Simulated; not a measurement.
# Calculations on SiH$_{3}$F

### Relaxation

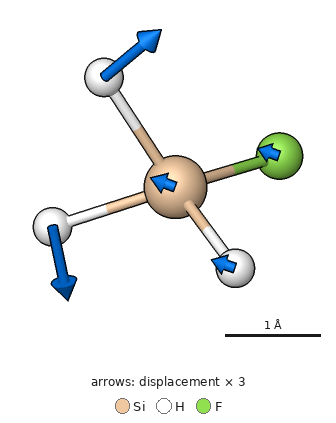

This is a relaxation of SiH₃F. The starting structure is drawn; blue arrows show the displacements, magnified 3 times. The two geometries are superimposed by the best rigid fit.

The picture is a ball-and-stick view, seen from a free direction.

The run was meant to prepare an end point of a later path (reaction) calculation, from a guessed geometry; whether the relaxed structure still is that end point isn't judged here.

All numbers below come from an electronic-structure code, RKS PBE-D4/def2-mTZVP. Set-up: no spin polarisation; force threshold 0.03 eV/Å; at most 50 steps.

Q: What did the optimiser do to the structure, and how much energy did it gain?

A: The largest moves after the best rigid fit, 0.30 Å, are those of H atoms. By element the largest moves are H 0.30 Å, Si 0.10 Å, F 0.08 Å. Among the contacts that change: H–Si 1.452 → 1.493 Å, H–Si 1.488 → 1.493 Å. Among the angles between lasting bonds that change: H–Si–H 82.8° → 110.3°, H–Si–H 117.2° → 110.3°, H–Si–F 114.4° → 108.6°. The energy falls by 11.3 kcal/mol in 4 geometry steps. The largest force component goes from 1.5 to 0.0063 eV/Å. Cost: 2.3 s on 1 thread of Intel(R) Xeon(R) 6975P-C (Granite Rapids) (shared host), peak memory 0.12 GiB.

### Relaxation

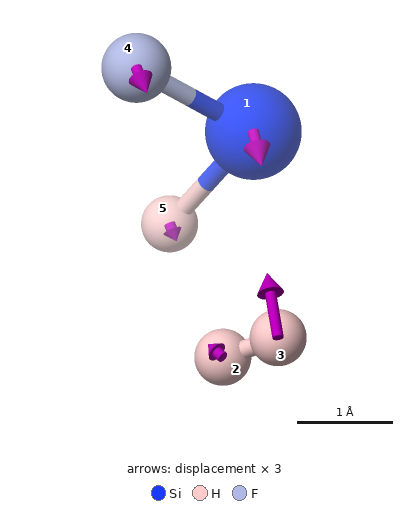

A relaxation of SiH3F. The starting structure is drawn; purple arrows show the displacements, 3 times their true length. The two geometries are superimposed by the best rigid fit.

The picture is a ball-and-stick view, seen from a free direction.

The run was meant to prepare an end point of a later path (reaction) calculation, from a guessed geometry; whether the relaxed structure still is that end point isn't judged here.

Method: RKS PBE-D4/def2-mTZVP.

Input
```yaml
crystal:
  periodic: [false, false, false]
  atoms:
    - { symbol: Si, position_ang: [-0.113507, 0.037655, -0.978754] }
    - { symbol: H, position_ang: [1.232208, -0.242878, 1.299655] }
    - { symbol: H, position_ang: [1.743414, 0.088037, 0.924864] }
    - { symbol: F, position_ang: [-1.009304, 1.283904, -0.385066] }
    - { symbol: H, position_ang: [-0.70731, -1.060717, -0.050099] }
basis:
  gaussian: { orbitals: def2-mTZVP }
hamiltonian:
  xc: pbe
  dispersion: d4
relax:
  f_tol: 0.03
  max_steps: 50
```

Launched with:
```bash
dft run input.yaml --threads 1 --pin off --max-ram 2048MiB --backend cpu --events-out ev --progress --plain --runs-dir out
```

Q: Which element moves most?

A: Hydrogen: up to 0.26 Å, against 0.15 Å for silicon.

Q: Describe the change and its energy.

A: The energy falls by 1.03 kcal/mol in 5 accepted moves (7 points after the start). The largest force component goes from 1.1 to 0.016 eV/Å. The line search rejected the trial steps at points 1, 5 of the run, counted from 0. The atom that moves furthest after the best rigid fit is H3 (0.26 Å). By element the largest moves are H 0.26 Å, Si 0.15 Å, F 0.12 Å. Some distances before and after: H2–H3 0.715 → 0.767 Å. Cost: 3.5 s on 1 thread of Intel(R) Xeon(R) 6975P-C (Granite Rapids), with other jobs on the host, peak memory 0.12 GiB.

Limits of the set-up: the start holds two separate molecules, 2.5 Å apart at their closest, whose relative position is a soft coordinate.

### Path

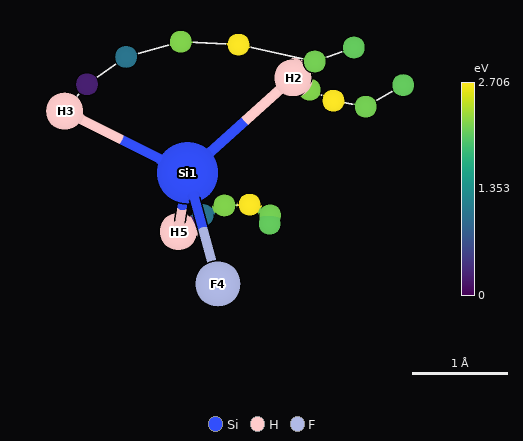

A search for the minimum-energy path of SiH3F by the nudged elastic band. Images are numbered from 0 (start) to 6 (end). The start is drawn whole; smaller spheres mark the moving atoms (H) in the later images, joined by lines and coloured by the energy of the image relative to the start. A ball-and-stick model, seen from a free direction.

Theory: RKS PBE-D4/def2-mTZVP. Set-up: 5 movable images; climbing image; force threshold 0.05 eV/Å; iteration limit 60; starting path through a guess of the saddle point.

Question: What moves, how far, and at what cost in energy?

Answer: Breaking: Si1–H2 (1.49 → 1.73 at the top → 2.47 Å), Si1–H3 (1.49 → 1.53 at the top → 2.26 Å). Forming: H2–H3 (2.45 → 1.28 at the top → 0.77 Å). The energy climbs by 2.71 eV to image 4 and then falls by 0.64 eV, so the end point sits at +2.07 eV. The band converged in 10 iterations. The largest component of the band force went from 6.5 to 0.031 eV/Å. The climbing image converged on the top of the path. Its vibrational analysis gives one imaginary mode (1101i cm⁻¹), as a transition state must have.

Cost: 20 s on 1 thread of Intel(R) Xeon(R) 6975P-C (Granite Rapids) (shared host), peak memory 0.12 GiB.
